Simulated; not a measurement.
# F-CC-F chair monolayer in a perpendicular field

What dipole does a perpendicular field induce in the F-CC-F chair monolayer, and does the gap follow? A positive field points along +c.

Calculated with an electronic-structure code; plane-wave DFT, LDA, built-in PAW.

### 1. Starting point

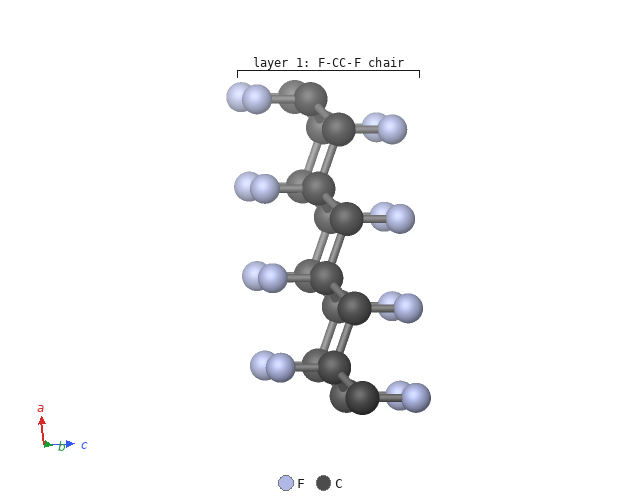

The cell as given, from the side, with the c axis across the page (fluorine light blue, carbon dark grey). 4×2×1 cells are drawn.

The cell holds 4 atoms: 2 F and 2 C. Its edges and angles: a = 2.508 Å, b = 2.508 Å, c = 21.167 Å, α = 90.0°, β = 90.0°, γ = 120.0°. Vacuum lies along c.

### 2. Relaxation

The starting cell is a guess, so the in-plane lattice and the atoms are relaxed first, with the slab cut off from its images along the normal. The program lengthens the vector along the normal by itself, so c and the volume that it reports differ from the typed ones.

The input, input.yaml:

```yaml
crystal:
  lattice:
    - [2.508, 0.0, 0.0]
    - [-1.254, 2.1719917127, 0.0]
    - [0.0, 0.0, 21.1666666667]
  atoms:
    - { symbol: F, position: [0.6666666667, 0.3333333333, 0.4251968504] }
    - { symbol: C, position: [0.6666666667, 0.3333333333, 0.4880314961] }
    - { symbol: C, position: [0.3333333333, 0.6666666667, 0.5119685039] }
    - { symbol: F, position: [0.3333333333, 0.6666666667, 0.5748031496] }
  periodic: [true, true, false]
kpoints:
  mp_grid: { grid: [18, 18, 1] }
hamiltonian:
  xc: lda
scf:
  occupations: { method: fermi_dirac, width: 0.05 }
  convergence: { dr2_threshold: 1.0e-09 }
relax:
  f_tol: 0.004
  max_steps: 90
  cell: {}
output:
  write_potential: true
  write_density: true
  volumetric_format: npy
```

Launch:

```bash
dft run input.yaml --threads 2 --pin off --max-ram 3072MiB --backend cpu --events-out ev --progress --plain --runs-dir out
```

Numbers of over 12 decimals in the logs are rounded to 6 here.

What it wrote:

```text
Warning: crystal.periodic: the lattice vector that does not repeat stood 0.000° off the slab's normal, 21.167 Å along it as the deck builds it. The run solves the slab on a vector along the normal, 30.133 Å long, with every atom where it was (on the deck's vector they left 18.00 Å outside them, and the widest stretch free of ions among them is 1.33 Å). A fractional position that the run reports is one of the run's ce [...]
Warning: relax.cell: scf.convergence.dr2_threshold = 1e-9 eV is looser than the 2.30732254456e-10 eV advised for a relaxation that steers and ends on the stress (1e-10 eV for each atom of the cell: 4, times the square of relax.cell.stress_2d_tol = 0.05 N/m over 13.2 Å (the atoms' height at the walk's start and 5 Å past either face), 3.797e-2 GPa, over a crystal's default 0.05). What an SCF threshold leaves in a stress goes as its square root, and in the free energy as the threshold itself, and one threshold admits the most on a small cell: [figures from the program's tests cut] Set scf.convergence.dr2_threshold to 2.30732254456e-10 eV or tighter. [rest of the remark cut]
crystal.periodic: the lattice vector that does not repeat stood 0.000° off the slab's normal, 21.167 Å along it as the deck builds it. The run solves the slab on a vector along the normal, 30.133 Å long, with every atom where it was (on the deck's vector they left 18.00 Å outside them, and the widest stretch free of ions among them is 1.33 Å). A fractional position that the run reports is one of the run's cell, which [...]
Engine: dft, x86_64-unknown-linux-gnu
Pseudopotentials: kind: paw
Pseudopotential: F, paw, valence charge 7, recommended cutoff 420 eV (normal), F.paw
Pseudopotential: C, paw, valence charge 4, recommended cutoff 420 eV (normal), C.paw
Functional definition: SPW92
  exchange = slater_x
  correlation = pw_c
Crystal: 4 atoms, lattice volume = 164.147 Å³
Basis set: ecut = 420 eV, 3215 PW (Γ)
Bands: 15, of which v1, the nominal top of the filled ones, is band 11 counted from 1 (10 counted from 0)
Symmetry: 12 space group operations
Space group: P-3m1 (ITA 164), of the structure as read, at distance tolerance 5.5e-5 Å
k-points: 37 of 324
Non-local potential: F, projectors of the file, l = 0: 2, l = 1: 2, l = 2: 1
Non-local potential: C, projectors of the file, l = 0: 2, l = 1: 2, l = 2: 1
PAW form: soft (Blöchl's): semilocal exchange-correlation on the pseudo side does not see the compensation charge
PAW frozen core: F, regenerated for the run's functional, and the local potential with it (the file was generated under x = pbe(κ = 0.804, μ = 0.219515), c = pbe(β = 0.066725))
PAW frozen core: C, regenerated for the run's functional, and the local potential with it (the file was generated under x = pbe(κ = 0.804, μ = 0.219515), c = pbe(β = 0.066725))
PAW one-centre angular grid: F, 110 points (default); XC on 64 Gauss nodes
PAW one-centre angular grid: C, 110 points (default); XC on 64 Gauss nodes
Initial density: superposition of atomic densities (neutral atoms: chi_scale 0, normalization atom), corrected by the library's trained network
Initial wavefunctions: pseudopotential atomic-orbital guess
Functional: x = slater, c = lda
SCF iter   1: F=—  HF=-2071.403214 eV  |F-HF|=—  |Δ(HF+E_count)|=         —  Δρ=6.12e-3  dr2=3.63e-2  ethr=1.77e-3  ⟨swp⟩=12.2  Hψ=5125  notcnv=0
preconditioner: auto → Resta (q_TF=auto, 1.952 Å⁻¹)  ε∞=1.5  [insulator: Δε(μ)=3.075 eV  Ē_g=19.111 eV  σ=0.050 eV  W_gap=1.00  n_scr=18 (ndim 8)  ℏωp=13.6 eV  f_vac=0.800  D(μ)=0.00/eV (n_scr^D=0)  ε∞_Penn≈1.5  vacuum switching on, ρ_ref=2.6e-2 e/Å³]
SCF iter   2: F=—  HF=-2071.393782 eV  |F-HF|=—  |Δ(HF+E_count)|=   9.43e-3  Δρ=2.18e-3  dr2=4.98e-3  ethr=1.65e-4  ⟨swp⟩=4.4  Hψ=1774  notcnv=0
SCF iter   3: F=—  HF=-2071.393011 eV  |F-HF|=—  |Δ(HF+E_count)|=   7.71e-4  Δρ=1.14e-3  dr2=1.26e-3  ethr=2.26e-5  ⟨swp⟩=3.1  Hψ=1228  notcnv=0
SCF iter   4: F=—  HF=-2071.393140 eV  |F-HF|=—  |Δ(HF+E_count)|=   1.29e-4  Δρ=1.68e-4  dr2=2.49e-5  ethr=5.72e-6  ⟨swp⟩=3.5  Hψ=1259  notcnv=0
SCF iter   5: F=—  HF=-2071.393207 eV  |F-HF|=—  |Δ(HF+E_count)|=   6.77e-5  Δρ=3.70e-5  dr2=6.86e-7  ethr=1.13e-7  ⟨swp⟩=3.7  Hψ=1462  notcnv=0
SCF iter   6: F=—  HF=-2071.393230 eV  |F-HF|=—  |Δ(HF+E_count)|=   2.23e-5  Δρ=7.67e-6  dr2=5.04e-8  ethr=3.12e-9  ⟨swp⟩=3.4  Hψ=1325  notcnv=0
SCF iter   7: F=—  HF=-2071.393229 eV  |F-HF|=—  |Δ(HF+E_count)|=   1.59e-8  Δρ=1.54e-6  dr2=1.79e-9  ethr=2.29e-10  ⟨swp⟩=3.1  Hψ=1176  notcnv=0
SCF iter   8: F=-2071.393229 eV  HF=-2071.393229 eV  |F-HF|=4.59e-11  |Δ(HF+E_count)|=  1.20e-10  Δρ=2.93e-7  dr2=7.03e-11  ethr=4.55e-12  ⟨swp⟩=11.1  Hψ=4262  notcnv=0
SCF 1 converged in 8 iterations: F = -2071.393229 eV  dr2 = 7.03e-11
  greatest PAW one-centre occupation: 0.930 electrons in one spin orbital (limit 2), on the F atom at site 3 (counted from 0), in its partial waves of l = 0
relax step   1: F+E_penalty+E_count = -2071.39322949 eV  Δ(F+E_penalty+E_count) = +0.000e0 eV  max|allowed force component| = 9.161e-1 eV/Å  Δτ_max = 0.0000 Å  P = +5.706 N/m  Ω = 164.147 Å³  fix = [c, alpha, beta]  reactions: c +0.000 N/m  (8 SCF iters, accepted)
Crystal: 4 atoms, lattice volume = 167.862 Å³
Basis set: ecut = 420 eV, 3335 PW (Γ)
Initial density: handed on by an earlier stage of this run
Initial wavefunctions: those handed on with the density
iter 1 solved again at ethr=5.07e-5 eV; its pass at ethr=3.10e-3 eV (dr2=1.12e-2 eV) is discarded
SCF iter   1: F=—  HF=-2071.432489 eV  |F-HF|=—  |Δ(HF+E_count)|=         —  Δρ=2.69e-3  dr2=1.14e-2  ethr=5.07e-5  ⟨swp⟩=3.4  Hψ=4908  notcnv=0  defer=1
preconditioner: auto → Resta (q_TF=auto, 1.944 Å⁻¹)  ε∞=1.5  [insulator: Δε(μ)=3.042 eV  Ē_g=18.976 eV  σ=0.050 eV  W_gap=1.00  n_scr=18 (ndim 8)  ℏωp=13.4 eV  f_vac=0.804  D(μ)=0.00/eV (n_scr^D=0)  ε∞_Penn≈1.5  vacuum switching on, ρ_ref=2.6e-2 e/Å³]
SCF iter   2: F=—  HF=-2071.428632 eV  |F-HF|=—  |Δ(HF+E_count)|=   3.86e-3  Δρ=1.19e-3  dr2=1.15e-3  ethr=5.07e-5  ⟨swp⟩=2.7  Hψ=1043  notcnv=0
SCF iter   3: F=—  HF=-2071.428369 eV  |F-HF|=—  |Δ(HF+E_count)|=   2.63e-4  Δρ=5.31e-4  dr2=2.49e-4  ethr=5.24e-6  ⟨swp⟩=3.0  Hψ=1151  notcnv=0
SCF iter   4: F=—  HF=-2071.428312 eV  |F-HF|=—  |Δ(HF+E_count)|=   5.67e-5  Δρ=1.48e-4  dr2=1.29e-5  ethr=1.13e-6  ⟨swp⟩=3.2  Hψ=1199  notcnv=0
SCF iter   5: F=—  HF=-2071.428313 eV  |F-HF|=—  |Δ(HF+E_count)|=   7.60e-7  Δρ=2.46e-5  dr2=2.34e-7  ethr=5.88e-8  ⟨swp⟩=2.9  Hψ=1087  notcnv=0
SCF iter   6: F=—  HF=-2071.428332 eV  |F-HF|=—  |Δ(HF+E_count)|=   1.92e-5  Δρ=2.34e-6  dr2=3.70e-9  ethr=1.06e-9  ⟨swp⟩=3.0  Hψ=1151  notcnv=0
[...]
SCF iter   6: F=—  HF=-2071.432753 eV  |F-HF|=—  |Δ(HF+E_count)|=   1.92e-5  Δρ=2.60e-6  dr2=3.40e-9  ethr=4.34e-10  ⟨swp⟩=3.1  Hψ=1183  notcnv=0
SCF iter   7: F=-2071.432753 eV  HF=-2071.432753 eV  |F-HF|=4.14e-11  |Δ(HF+E_count)|=  9.06e-10  Δρ=4.66e-7  dr2=1.11e-10  ethr=4.55e-12  ⟨swp⟩=11.1  Hψ=4321  notcnv=0
SCF 3 converged in 7 iterations: F = -2071.432753 eV  dr2 = 1.11e-10
relax step   3: F+E_penalty+E_count = -2071.43275336 eV  Δ(F+E_penalty+E_count) = -4.421e-3 eV  max|allowed force component| = 6.804e-2 eV/Å  Δτ_max = 0.0114 Å  P = +0.146 N/m  Ω = 169.424 Å³  energy of the carried Pulay correction = -1.133e-2 eV  fix = [c, alpha, beta]  reactions: c +0.000 N/m  (7 SCF iters, accepted)
[...]
relax step   4: F+E_penalty+E_count = -2071.43236970 eV  Δ(F+E_penalty+E_count) = +3.837e-4 eV  max|allowed force component| = 1.184e-2 eV/Å  Δτ_max = 0.0024 Å  P = -0.091 N/m  Ω = 169.708 Å³  energy of the carried Pulay correction = -1.193e-2 eV  fix = [c, alpha, beta]  reactions: c -0.000 N/m  (6 SCF iters, accepted)
[...]
relax step   5: F+E_penalty+E_count = -2071.43257576 eV  Δ(F+E_penalty+E_count) = -2.061e-4 eV  max|allowed force component| = 3.666e-3 eV/Å  Δτ_max = 0.0004 Å  P = -0.010 N/m  Ω = 169.618 Å³  energy of the carried Pulay correction = -1.174e-2 eV  fix = [c, alpha, beta]  reactions: c -0.000 N/m  (5 SCF iters, accepted)
[...]
relax step   6: F+E_penalty+E_count = -2071.44698878 eV  Δ(F+E_penalty+E_count) = -1.441e-2 eV  max|allowed force component| = 2.503e-3 eV/Å  Δτ_max = 0.0000 Å  P = +0.495 N/m  Ω = 169.618 Å³  fix = [c, alpha, beta]  reactions: c +0.000 N/m  stress off target by 4.95e-1 N/m on what of the cell is left free  SCF on the basis re-selected at this cell (its energy is not comparable with the rows above)  (5 SCF iters)
[...]
relax step   7: F+E_penalty+E_count = -2071.44619597 eV  Δ(F+E_penalty+E_count) = +7.928e-4 eV  max|allowed force component| = 1.909e-4 eV/Å  Δτ_max = 0.0001 Å  P = +0.044 N/m  Ω = 170.121 Å³  energy of the carried Pulay correction = -1.073e-3 eV  fix = [c, alpha, beta]  reactions: c +0.000 N/m  (6 SCF iters, accepted)
[...]
relax step   8: F+E_penalty+E_count = -2071.44731451 eV  Δ(F+E_penalty+E_count) = -1.119e-3 eV  max|allowed force component| = 9.901e-5 eV/Å  Δτ_max = 0.0000 Å  P = +0.061 N/m  Ω = 170.121 Å³  fix = [c, alpha, beta]  reactions: c +0.000 N/m  stress off target by 6.09e-2 N/m on what of the cell is left free  SCF on the basis re-selected at this cell (its energy is not comparable with the rows above)  (5 SCF iters)
[...]
relax step   9: F+E_penalty+E_count = -2071.44717809 eV  Δ(F+E_penalty+E_count) = +1.364e-4 eV  max|allowed force component| = 1.603e-5 eV/Å  Δτ_max = 0.0000 Å  P = +0.002 N/m  Ω = 170.188 Å³  energy of the carried Pulay correction = -1.408e-4 eV  fix = [c, alpha, beta]  reactions: c +0.000 N/m  (5 SCF iters, accepted)
iter 1 solved again at ethr=2.29e-7 eV; its pass at ethr=3.10e-3 eV (dr2=5.04e-5 eV) is discarded
SCF iter   1: F=—  HF=-2071.447320 eV  |F-HF|=—  |Δ(HF+E_count)|=         —  Δρ=3.69e-6  dr2=3.56e-9  ethr=2.29e-7  ⟨swp⟩=5.6  Hψ=7437  notcnv=0
eigensolver tolerance schedule: the retry pair's looser diagonalisation over-reported the residual by 14179.01 of it (diagonalisation noise at an unbounded share of the residual, at the tolerance the schedule requests for it); recorded, not acted on — ethr = c·dr2/N_el stays at c = 1.0e-1
preconditioner: auto → Resta (q_TF=auto, 1.940 Å⁻¹)  ε∞=1.5  [insulator: Δε(μ)=3.064 eV  Ē_g=18.746 eV  σ=0.050 eV  W_gap=1.00  n_scr=18 (ndim 8)  ℏωp=13.4 eV  f_vac=0.803  D(μ)=0.00/eV (n_scr^D=0)  ε∞_Penn≈1.5  vacuum switching on, ρ_ref=2.5e-2 e/Å³]
SCF iter   2: F=—  HF=-2071.447340 eV  |F-HF|=—  |Δ(HF+E_count)|=   2.04e-5  Δρ=1.56e-6  dr2=6.72e-10  ethr=4.55e-12  ⟨swp⟩=16.0  Hψ=6766  notcnv=0
SCF iter   3: F=-2071.447340 eV  HF=-2071.447340 eV  |F-HF|=4.55e-12  |Δ(HF+E_count)|=  1.47e-10  Δρ=5.13e-7  dr2=1.08e-10  ethr=3.05e-12  ⟨swp⟩=7.1  Hψ=3746  notcnv=0
SCF 10 converged in 3 iterations: F = -2071.447340 eV  dr2 = 1.08e-10
relax step  10: F+E_penalty+E_count = -2071.44734022 eV  Δ(F+E_penalty+E_count) = -1.621e-4 eV  max|allowed force component| = 6.905e-5 eV/Å  Δτ_max = 0.0000 Å  P = +0.005 N/m  Ω = 170.188 Å³  fix = [c, alpha, beta]  reactions: c +0.000 N/m  stress off target by 5.07e-3 N/m on what of the cell is left free  SCF on the basis re-selected at this cell (its energy is not comparable with the rows above)  (3 SCF iters)
basis re-selected at this cell: Δ(F+E_penalty+E_count) = -1.621e-4 eV, ΔP = +0.003 N/m vs the last step (what re-selecting the basis moved, of the pressure what is left beyond the Pulay correction that the steps carried, after the strain that the cell walked since its last selection, with what the two solves' SCF thresholds leave and, on support functions, any second-order correction that the steps lacked; it is no m [...]
WARN: The output density's exchange-correlation potential varies sharply where the density is thin. Do not read a vacuum level from v_tot or v_xc, or from such a field of the output density. On a cell that repeats whose density bears no net charge and no dipole along the vacuum's axis use v_es (v_loc + v_h of the components); under efield.dipole_correction with no amplitude use v_es + v_field, which holds any externa [...]
SCF converged after 3 iterations
Free energy (F): -2071.447340 eV
Harris-Foulkes:  -2071.447340 eV  (|F-HF|=4.55e-12)
Internal energy: -2071.447340 eV  (E = F + TS)
E sigma→0 (E₀):  -2071.447340 eV
Fermi energy:    -6.260980 eV
--- Per-component energies (eV) ---
  E_band       = -390.150205
  E_kinetic    = 592.065442
  E_local      = -47689.987225  (includes V_loc(G=0)·N_el)
  E_nonlocal   = 206.834167
  E_hartree    = 23484.331456
  E_xc         = -250.224412
  E_vxc        = -319.086191  (∫ρ·V_xc dr)
  E_paw        = -558.179101  (= ΣΔE_a)
  E_vpaw       = -148.643764  (= ΣTr[D̂ρ^β])
  E_aug_tail   = 0.004026  (compensation charges beyond the density's cutoff)
  E_ewald      = 22143.356139
  E_core_change = 0.352168  (= ΣΔE_core)
  E_smearing   = -0.000000  (= −TS)
  E_closure    = -0.000000  (closes the sum)
  Σ components = -2071.447340   (vs F -2071.447340, Δ=0.00e0)
--- Forces (eV/Å), atoms counted from 1 ---
  atom   1  F      0.00000000    -0.00000000     0.00003213
  atom   2  C     -0.00000000     0.00000000    -0.00006905
  atom   3  C     -0.00000000    -0.00000000     0.00006905
  atom   4  F      0.00000000     0.00000000    -0.00003213
  max |Σ_I F_I| component: 7.40e-17 eV/Å
--- 2D stress c σ (N/m, compression-positive) ---
        0.005069       0.000000      -0.000000
       -0.000000       0.005069      -0.000000
       -0.000000      -0.000000       0.000000
  P = ½ c Tr σ = 0.0051 N/m
--- Band table (eV; the first three rows and the last of 37) ---
  k-point 0: bands = [... 7 lower, -11.0994, -11.0994, -7.8192, -7.8192, -4.7556, -0.3195, -0.3195, -0.2668]
  k-point 1: bands = [... 7 lower, -11.1610, -11.1121, -8.0437, -7.9016, -4.5675, -0.3130, -0.1496, -0.1002]
  k-point 2: bands = [... 7 lower, -11.3381, -11.1515, -8.6019, -8.1137, -4.1314, -0.2470 (-0.2470°), 0.1242, 0.2835]
  k-point 36: bands = [... 7 lower, -13.3005, -11.7421, -11.7421, -11.0899, 1.3397, 1.3397, 2.9571, 5.2121]
  ° read free of the cell's end (the report's vacuum.weakly_bound_levels)
--- Relaxed structure (7 steps of the walk, 7 accepted, 3 SCFs on fresh bases) ---
  F+E_penalty+E_count = -2071.44734022 eV   max|allowed force component| = 6.905e-5 eV/Å   (the final SCF, on the basis selected at the relaxed cell)
  cell:  # Å, volume = 170.1878 Å³
    - [2.553732, 0.0, 0]
    - [-1.276866, 2.211597, 0]
    - [0, 0, 30.133333]
  atoms:
    - { symbol: F, position: [0.666667, 0.333333, 0.298157] }
    - { symbol: C, position: [0.666667, 0.333333, 0.343040] }
    - { symbol: C, position: [0.333333, 0.666667, 0.359394] }
    - { symbol: F, position: [0.333333, 0.666667, 0.404276] }
```

Wall time 23 s (2 threads of AMD EPYC 9R45, shared host); peak memory 0.48 GiB.

The steps of the relaxation:

| step | energy less that of the first step (eV) | largest force component (eV/Å) | volume (Å³) |
| --- | --- | --- | --- |
| 1 | 0.0000 | 0.9161 | 164.15 |
| 2 | -0.0351 | 0.4627 | 167.86 |
| 3 | -0.0395 | 0.0680 | 169.42 |
| 4 | -0.0391 | 0.0118 | 169.71 |
| 5 | -0.0393 | 0.0037 | 169.62 |
| 6* | -0.0538 | 0.0025 | 169.62 |
| 7 | -0.0530 | 0.0002 | 170.12 |
| 8* | -0.0541 | 0.0001 | 170.12 |
| 9 | -0.0539 | 0.0000 | 170.19 |
| 10* | -0.0541 | 0.0001 | 170.19 |

Relaxation steps marked * repeat the geometry before them on a plane-wave basis chosen anew for their cell, so energy and pressure can jump there.

The run keeps the 12 symmetry operations that it works with, so distortions that break them were not tested.

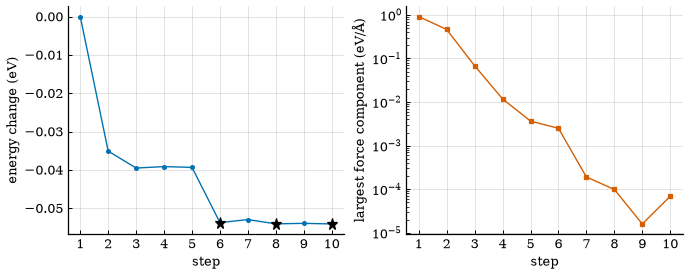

Energy and largest force along the relaxation. Stars mark steps on a basis chosen anew.

| cell as run | before | after | change |
| --- | --- | --- | --- |
| a (Å) | 2.508 | 2.554 | +1.8 % |
| b (Å) | 2.508 | 2.554 | +1.8 % |

The atoms that moved most (Å, along periodic axes as changes of fractional coordinates times the final cell, across vacuum about the mean position):

| atom | dx | dy | dz | length |
| --- | --- | --- | --- | --- |
| F1 | 0.000 | 0.000 | -0.016 | 0.016 |
| F4 | 0.000 | 0.000 | 0.016 | 0.016 |
| C2 | 0.000 | 0.000 | 0.007 | 0.007 |
| C3 | 0.000 | 0.000 | -0.007 | 0.007 |

The relaxed structure:

```xyz
4
Lattice="2.5537 0.0000 0.0000 -1.2769 2.2116 0.0000 0.0000 0.0000 30.1333" Properties=species:S:1:pos:R:3
F     1.2769    0.7372    8.9845
C     1.2769    0.7372   10.3369
C     0.0000    1.4744   10.8297
F     0.0000    1.4744   12.1822
```

This step gave:

| Quantity | Value |
| --- | --- |
| gap on the k-mesh | 3.064 eV |

The lattice constant a goes from 2.508 to 2.554 Å.

[end of part 1 of 3]

[Logs are printed without paths, hosts, clocks, repeated set-up lines and the standing remarks that a program may print on its own settings, such as how far it seeks lower states.]

[Hosts, paths, dates, database ids (printed as entryN), source tags and the programs' standing remarks are cut or masked in the printed files.]

[Maps of the electrostatic potential energy from the program leave out the sawtooth potential of an applied field or a dipole correction, so their vacuum need not be flat; planar profiles and work functions include it.]
